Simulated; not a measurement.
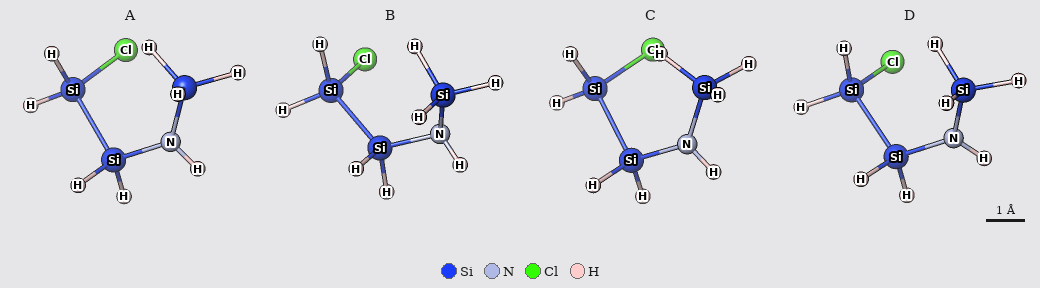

4 geometries from one relaxation of Si$_{3}$NH$_{8}$Cl (coarse preliminary run), in shuffled order. The picture is a ball-and-stick view, seen from a free direction.

The start comes from a force field.

The calculation used an electronic-structure code, RKS PBE-D4/def2-SVP. (force threshold 0.03 eV/Å; at most 200 steps)

Order the frames from highest to lowest energy.

Answer. B, D, A, C. They are steps 0, 4, 10, 20, at +1.012 eV, +0.069 eV, +0.022 eV relative to the last. The atom that moves furthest after the best rigid fit is an H atom (1.21 Å). Largest moves by element: H 1.21 Å, Cl 1.12 Å, N 0.60 Å, Si 0.40 Å. Some distances before and after: Si–Si 2.779 → 3.172 Å, H–Si 1.612 → 1.504 Å, N–Si 1.652 → 1.755 Å, Cl–Si 2.015 → 2.099 Å. Among the angles between lasting bonds that change: Si–N–Si 111.8° → 129.5°, N–Si–Si 120.3° → 109.7°, Si–N–H 107.8° → 115.9°. After 20 geometry steps the energy has fallen by 1.012 eV. Largest force component: 3.5 eV/Å at the start, 0.023 eV/Å at the end. The forces were under the threshold at step 12 (counted from 0), but the run went on from there.

Run time: a run of the calculation behind this (13 atoms in its input) took 54 s of wall time on 4 threads of Intel Xeon at 2.5 GHz. The command was `dft run in.yaml --threads 4 --pin off --events-out ev --progress --plain --max-ram 10444MiB`. The host was shared, and the program was a development build.
